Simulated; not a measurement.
Geometry relaxation of HF

The run: geometry relaxation of HF. Method and program: RKS PBE0-D4/def2-SVPD.

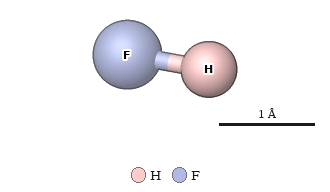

*The input geometry (ball-and-stick view, seen at a tilt).*

Bond lengths as drawn: F–H 0.93 Å.

### The input
```yaml
crystal:
  periodic: [false, false, false]
  atoms:
    - { symbol: H, position_ang: [0.0, 0.0, 0.038757] }
    - { symbol: F, position_ang: [0.0, 0.0, 0.971243] }
basis:
  gaussian: { orbitals: def2-SVPD }
hamiltonian:
  xc: pbe0
  dispersion: d4
output:
  forces: true
relax:
  f_tol: 0.003
  max_steps: 120
```

Hardware: 1 thread of Arm Neoverse V2, 112 GiB of memory available, shared host.

Launched with:
```bash
dft run input.yaml --threads 1 --pin off --max-ram 2560MiB --backend cpu --events-out ev --progress --plain --runs-dir out
```

### The program's output
```
The last accepted step is kept in [file] (removed where the run ends without a failure and the disk answers)
Engine: dft, aarch64-unknown-linux-gnu
Functional definition: PBE0
  parameter a = 0.25
  parameter kappa = 0.804
  parameter beta = 0.06672455060314922
  exchange = (1 - a)*pbe_x(kappa = kappa, mu = beta*pi^2/3) + a*exact_x
  correlation = pbe_c(beta = beta)
249 factors; their error is unknown
mean field evaluation 1: about -2727.3406 eV, gradient 3.0e1 eV
mean field evaluation 2: about -2725.7316 eV, gradient 4.5e1 eV
mean field evaluation 4: about -2728.6948 eV, gradient 1.4e-1 eV
mean field evaluation 8: about -2728.7203 eV, gradient 1.4e-2 eV
mean field -2728.72031238 eV, -100.2786218868 hartree, gradient 6.5e-5 eV, S^2 0.000000; 0 other end points of the search recorded, 0 dependent functions left out
the calculation of the forces begins
reference -2728.72033281 eV, -100.2786226377 hartree; 5, 5 occupied and 26, 26 virtual orbitals, 249 factors
relax step   1: F+E_penalty+E_count = -2728.72182975 eV  Δ(F+E_penalty+E_count) = +0.000e0 eV  max|allowed force component| = 7.118e-1 eV/Å  Δτ_max = 0.0000 Å  (20 SCF iters, accepted)
these checks for a lower state are left out or cut short: starts, cluster_reference, orbital_swaps, neighbouring_geometries, increment
249 factors; their error is unknown
mean field evaluation 16: about -2728.7245 eV, gradient 1.0e-1 eV
mean field -2728.72455712 eV, -100.2787778781 hartree, gradient 3.6e-6 eV, S^2 0.000000; 0 other end points of the search recorded, 0 dependent functions left out
the calculation of the forces begins
reference -2728.72457755 eV, -100.2787786290 hartree; 5, 5 occupied and 26, 26 virtual orbitals, 249 factors
relax step   2: F+E_penalty+E_count = -2728.72607130 eV  Δ(F+E_penalty+E_count) = -4.242e-3 eV  max|allowed force component| = 1.544e-1 eV/Å  Δτ_max = 0.0049 Å  (26 SCF iters, accepted)
these checks for a lower state are left out or cut short: starts, cluster_reference, orbital_swaps, neighbouring_geometries, increment
249 factors; their error is unknown
mean field -2728.72475683 eV, -100.2787852174 hartree, gradient 3.6e-6 eV, S^2 0.000000; 0 other end points of the search recorded, 0 dependent functions left out
the calculation of the forces begins
reference -2728.72477726 eV, -100.2787859684 hartree; 5, 5 occupied and 26, 26 virtual orbitals, 249 factors
relax step   3: F+E_penalty+E_count = -2728.72627014 eV  Δ(F+E_penalty+E_count) = -1.988e-4 eV  max|allowed force component| = 5.178e-3 eV/Å  Δτ_max = 0.0013 Å  (26 SCF iters, accepted)
these checks for a lower state are left out or cut short: starts, cluster_reference, orbital_swaps, neighbouring_geometries, increment
249 factors; their error is unknown
mean field evaluation 32: about -2728.7248 eV, gradient 6.9e-6 eV
mean field -2728.72475700 eV, -100.2787852237 hartree, gradient 7.0e-6 eV, S^2 0.000000; 0 other end points of the search recorded, 0 dependent functions left out
the calculation of the forces begins
reference -2728.72477743 eV, -100.2787859746 hartree; 5, 5 occupied and 26, 26 virtual orbitals, 249 factors
relax step   4: F+E_penalty+E_count = -2728.72627035 eV  Δ(F+E_penalty+E_count) = -2.057e-7 eV  max|allowed force component| = 1.372e-3 eV/Å  Δτ_max = 0.0001 Å  (15 SCF iters, accepted)
```

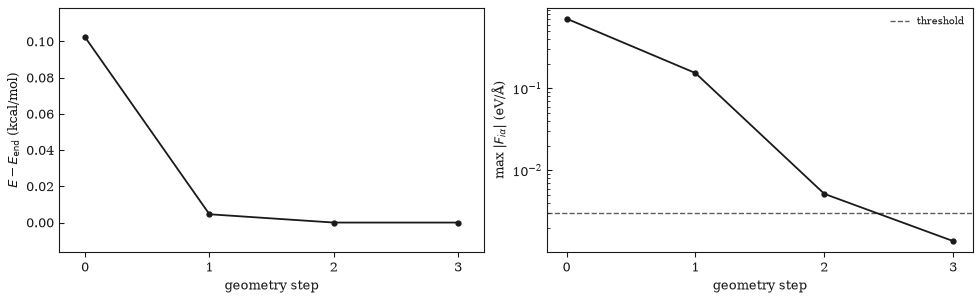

*Progress of the relaxation, step by step (the first geometry is step 0 here and step 1 in the log).*

After 3 geometry steps the energy has fallen by 0.10 kcal/mol. The largest force component goes from 0.71 to 0.0014 eV/Å. The largest moves after the best rigid fit, 0.006 Å, are those of H1 and F2. By element the largest moves are H 0.006 Å, F 0.006 Å. Among the contacts that change: H1–F2 0.932 → 0.920 Å. (Atoms are counted from 1 in the order of the input.)

```
249 factors; their error is unknown
mean field -2728.72475700 eV, -100.2787852237 hartree, gradient 3.5e-5 eV, S^2 0.000000; 1 other end points of the search recorded, 0 dependent functions left out
the calculation of the forces begins
reference -2728.72477743 eV, -100.2787859746 hartree; 5, 5 occupied and 26, 26 virtual orbitals, 249 factors
Total energy: -2728.72629078 eV, -100.2788415891 hartree
Atom 0 at     0.000000     0.000000     0.044890 Å, force    -0.000000     0.000000     0.001370 eV/Å
Atom 1 at    -0.000000    -0.000000     0.965110 Å, force     0.000000     0.000000    -0.001370 eV/Å
Dipole moment:    -0.000000    -0.000000    -0.382161 e Å
```

### Trajectory as extended XYZ (Å, eV, eV/Å), 4 frames, from step=1 to step=4
```
2
Properties=species:S:1:pos:R:3:forces:R:3 step=1 energy=-2728.72183
H     0.0000    0.0000    0.0388    0.0000   0.0000   0.7118
F     0.0000    0.0000    0.9712    0.0000   0.0000  -0.7118
2
Properties=species:S:1:pos:R:3:forces:R:3 step=2 energy=-2728.72607
H     0.0000    0.0000    0.0436    0.0000   0.0000   0.1544
F     0.0000    0.0000    0.9664    0.0000   0.0000  -0.1544
2
Properties=species:S:1:pos:R:3:forces:R:3 step=3 energy=-2728.72627
H     0.0000    0.0000    0.0449    0.0000   0.0000  -0.0052
F     0.0000    0.0000    0.9651    0.0000   0.0000   0.0052
2
Properties=species:S:1:pos:R:3:forces:R:3 step=4 energy=-2728.72627
H     0.0000    0.0000    0.0449    0.0000   0.0000   0.0014
F     0.0000    0.0000    0.9651    0.0000   0.0000  -0.0014
```

### Results in brief

- outcome: converged
- total energy: −2728.7263 eV
- mean-field energy: −2728.7248 eV
- largest force (length of the vector) at the end: 0.001 eV/Å
- wall time: 0.9 s
- peak memory: 0.076 GiB
